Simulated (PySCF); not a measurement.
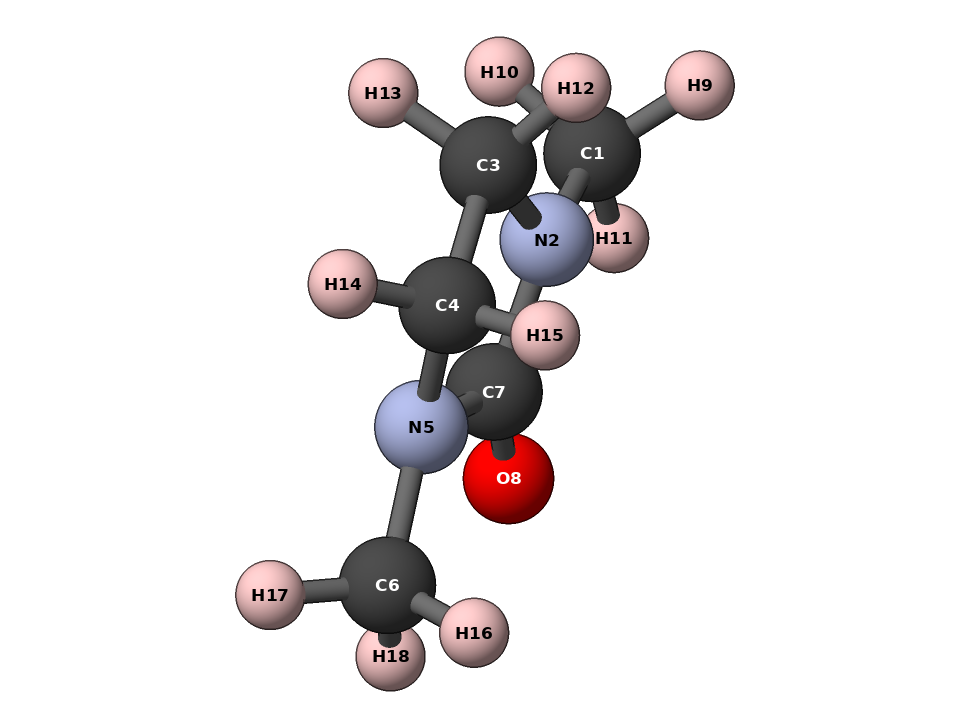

The computed structure is the end point of a PBE0-D3(BJ)/def2-SVP optimisation. No frequency run is at hand to confirm it as a minimum. Method: GIAO mPW1PW91/pcSseg-1 NMR shielding, non-relativistic, gas phase (PySCF 2.14.0). Principal shieldings σ11 ≤ σ22 ≤ σ33, span Ω = σ33 − σ11, skew κ = 3(σiso − σ22)/Ω.

Give the shielding tensors of the N atoms.

```tsv
atom	σ11	σ22	σ33	σiso	Ω	κ
N2, N5	99.1	157.8	260.9	172.6	161.8	0.27
```

Shieldings and span in ppm.

The mPW1PW91/pcSseg-1 NMR shielding run behind this (18 atoms in its input) needed 19 s of wall time on one thread (processor not recorded).
